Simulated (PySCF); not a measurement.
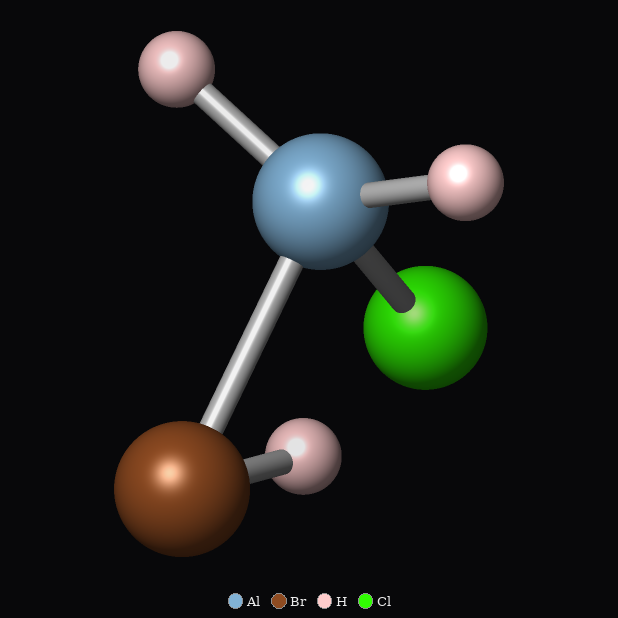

The geometry was computed by a saddle-point search with PBE0-D4/def2-TZVP. Properties computed with CCSD(T)/CBS estimate, frozen core: MP2 correlation extrapolated from def2-TZVPP and def2-QZVPP, CCSD(T) minus MP2 from the smaller set (PySCF 2.14.0).

What does the calculation give?

The species is AlBrClH₃.
- T1 diagnostic: 0.007
